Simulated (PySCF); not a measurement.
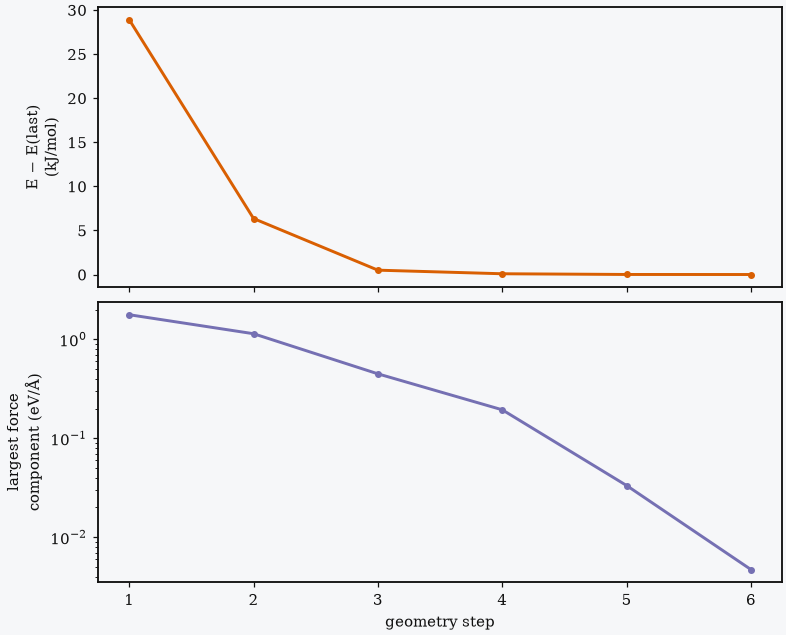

History of a geometry optimisation. The run: SSF2 (SMILES F[S@SP2+](F)[S-]), by RKS-based PBE0, S def2-TZVP, F def2-TZVP; non-relativistic Hamiltonian; density fitting (PySCF 2.14.0). The start has point group Cs, which is kept. A held symmetry can leave a saddle point.

The optimisation met its thresholds at geometry 6, counting the start as the first. The energy fell by about 29 kJ/mol from the first step to the last. The largest force component goes from about 1.8 eV/Å at the start to 5 × 10⁻³ eV/Å at the end.

The PySCF run behind this (4 atoms in its input) needed 7.6 s (wall time) on 4 threads (processor not recorded).
